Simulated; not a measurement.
**CH5ClMgO: density, localisation and related maps**

Input

```
crystal:
  periodic: [false, false, false]
  atoms:
    - {symbol: Mg, position_ang: [0.194985, -1.265466, 0.062032]}
    - {symbol: O, position_ang: [0.933630, -0.882725, 1.647706]}
    - {symbol: Cl, position_ang: [-0.545686, -2.329465, -1.706998]}
    - {symbol: H, position_ang: [0.118592, 0.980310, 0.494012]}
    - {symbol: C, position_ang: [-0.381545, 1.137787, -0.470277]}
    - {symbol: H, position_ang: [1.353808, -1.326402, 2.376421]}
    - {symbol: H, position_ang: [-0.562990, 2.207716, -0.555799]}
    - {symbol: H, position_ang: [0.241233, 0.842555, -1.319970]}
    - {symbol: H, position_ang: [-1.352029, 0.635790, -0.527128]}
basis:
  gaussian: {orbitals: def2-TZVPP}
hamiltonian: {xc: pbe0, dispersion: d4}
output: {orbitals: {seedname: orbitals}}
```

Command:

```sh
dft run in.yaml --threads 4 --pin off --events-out ev --progress --plain --max-ram 9574MiB
```

The reactant side of a reaction path; geometry: PBE0-D4/def2-TZVP.

Theory: RKS PBE0-D4/def2-TZVPP.

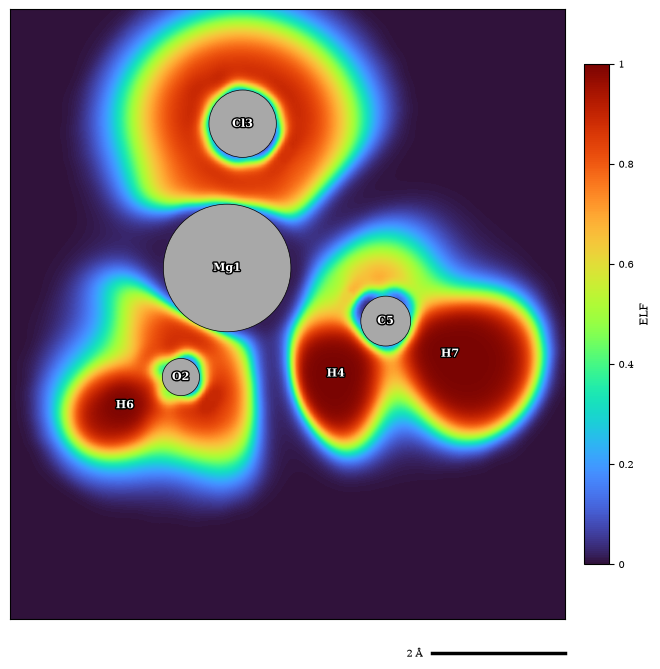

Figure 1. ELF on the plane of atoms Mg1, O2 and H6. Grey discs cover the atomic cores.

### Interpret the plot.

- The plane passes through Mg, O, Cl, H and C nuclei.
- Mg–O (1.79 Å): the ELF peaks at about 0.85 in the valence shell of O, 0.6 Å from its nucleus, and is about 0.25 at the midpoint: a closed-shell, largely ionic contact.
- Mg–Cl (2.19 Å): the ELF peaks at about 0.85 in the valence shell of Cl, 0.9 Å from its nucleus, and falls to about 0.05 next to Mg (a largely ionic contact).
- C–Mg (2.53 Å): the ELF peaks at about 0.60 in the valence shell of C, 0.7 Å from its nucleus, and is about 0.20 at the midpoint.
- O–H (0.95 Å): the ELF climbs to about 1 towards the hydrogen, as it does in any bond to H; a covalent bond by its length.
- C–H (1.09 Å): the ELF climbs to about 1 towards the hydrogen (an ordinary covalent bond to hydrogen).

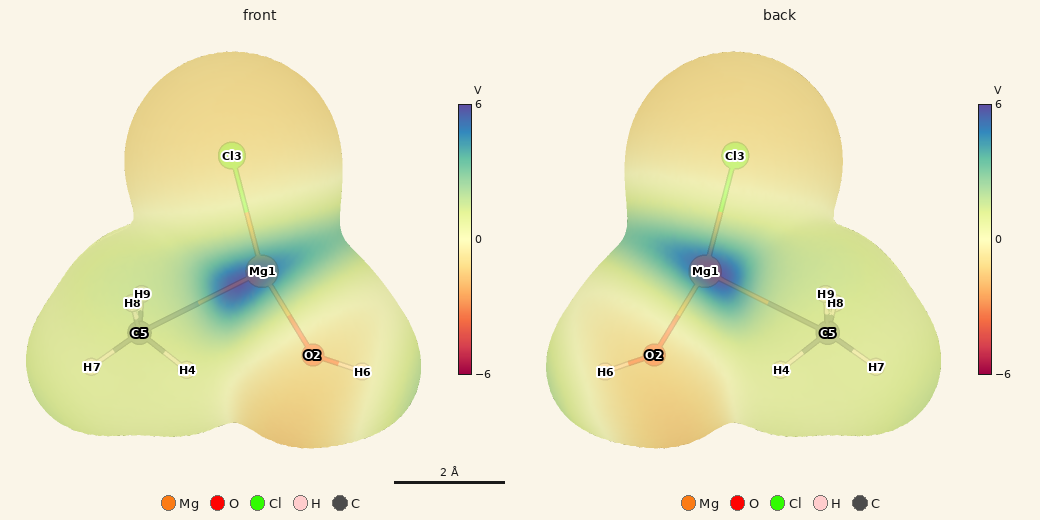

Figure 2. The molecular electrostatic potential painted on the density surface at 0.002 e/bohr³, seen from the front and from behind; the colour scale runs from red (negative) to blue (positive).

### Which sites attract a positive test charge, and which a negative one?

A positive charge is drawn to the negative regions and a negative charge to the positive ones. The most negative region (about −1.4 V) lies over O2, the most positive (about +5.5 V) over Mg1. O2 is a likely acceptor of a hydrogen bond.

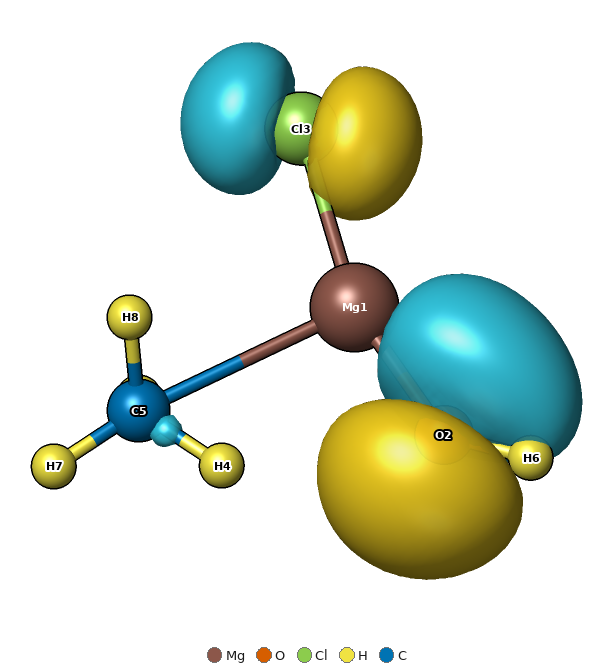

Figure 3. The HOMO−1 at ±0.1 Å⁻³ᐟ² (yellow and cyan are the two phases), seen at a tilt.

### What is the character of this orbital?

By Hirshfeld shares it lies mainly on O2 (about 75 %), Cl3 (about 10 %) and Mg1 (about 10 %); largely a lone pair of O2. Its energy is −8.20 eV.

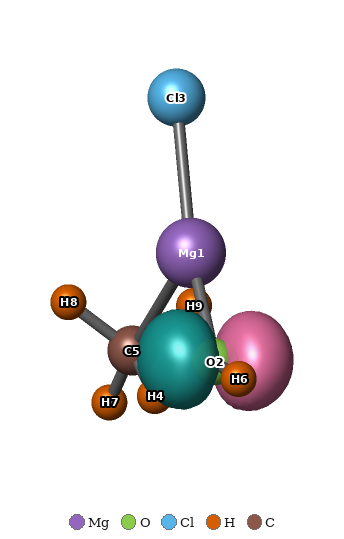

Figure 4. The HOMO at ±0.3 Å⁻³ᐟ² (teal and pink are the two phases), seen at an oblique angle.

### Describe this orbital and give its energy.

It lies mainly on O2 (about 85 %); largely a lone pair of O2. Its energy is −8.04 eV.

Run time: the PBE0-D4/def2-TZVPP run behind this (9 atoms in its input) took 2.1 s of wall time on 4 threads of Arm Neoverse V1. The host was shared, so the time is rough. The program was a development build.
